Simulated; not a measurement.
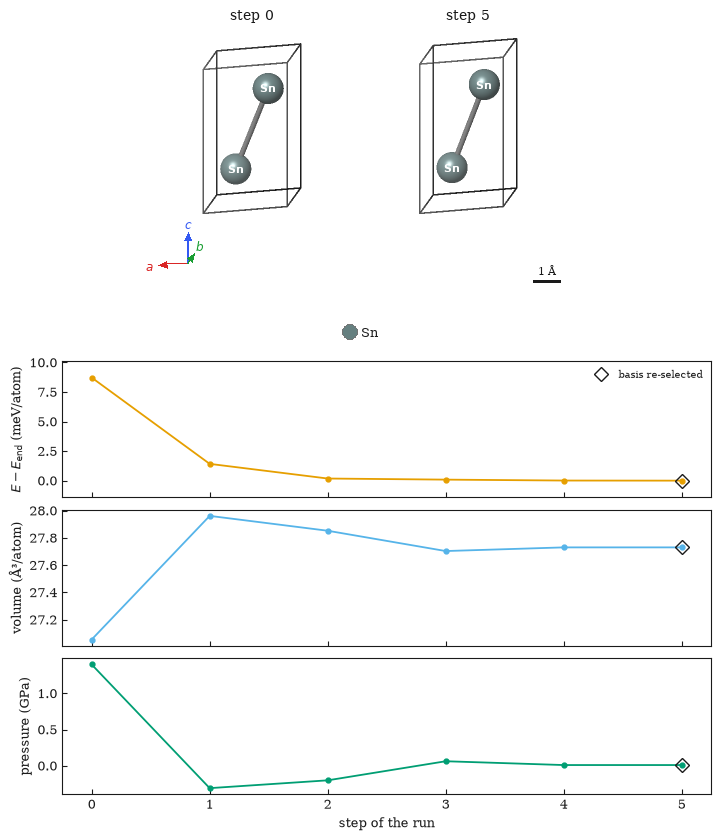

First and last geometry of a relaxation of solid Sn (built on the hcp type), with the history of the run. A ball-and-stick model of the cell of the calculation, seen from a free direction.

Method: DFT PBE, scalar-relativistic, plane waves, PAW. Set-up: plane-wave cutoff 600 eV; k-point mesh 14 × 14 × 8; occupations gaussian; smearing width 0.05 eV; no spin polarisation; cell and atoms relaxed; force threshold 0.01 eV/Å; at most 60 steps.

> What do the curves and the structures tell?

It converged. No atom moves by more than 0.005 Å relative to the cell. The drawn cell changes as follows: a = b 3.369 → 3.349 Å (−0.6 %), c 5.503 → 5.708 Å (+3.7 %); the volume changes by +2.5 %. Among the contacts that change: Sn–Sn 3.370 → 3.448 Å, Sn–Sn 3.369 → 3.349 Å. The space group stays P6_3/mmc (No. 194). After 4 accepted moves (5 points after the start) the energy has fallen by 8.7 meV per atom. All forces vanish by symmetry, so only the cell relaxes. The pressure goes from 1.40 to 0.01 GPa. The SCF was repeated once at an unchanged geometry on a basis and grid sized afresh for the cell, which shifted the energy by less than 0.05 meV per atom at most. The run took of the order of 29 core-seconds on a shared host.

```json
{"step": "0", "E − E(0), meV/atom": "0.00", "pressure, GPa": "1.40", "volume, Å³/atom": "27.054", "note": ""}
{"step": "1", "E − E(0), meV/atom": "-7.30", "pressure, GPa": "-0.31", "volume, Å³/atom": "27.961", "note": ""}
{"step": "2", "E − E(0), meV/atom": "-8.54", "pressure, GPa": "-0.20", "volume, Å³/atom": "27.852", "note": ""}
{"step": "3", "E − E(0), meV/atom": "-8.64", "pressure, GPa": "0.06", "volume, Å³/atom": "27.703", "note": ""}
{"step": "4", "E − E(0), meV/atom": "-8.71", "pressure, GPa": "0.01", "volume, Å³/atom": "27.730", "note": ""}
{"step": "5", "E − E(0), meV/atom": "-8.72", "pressure, GPa": "0.01", "volume, Å³/atom": "27.730", "note": "same geometry, new basis"}
```
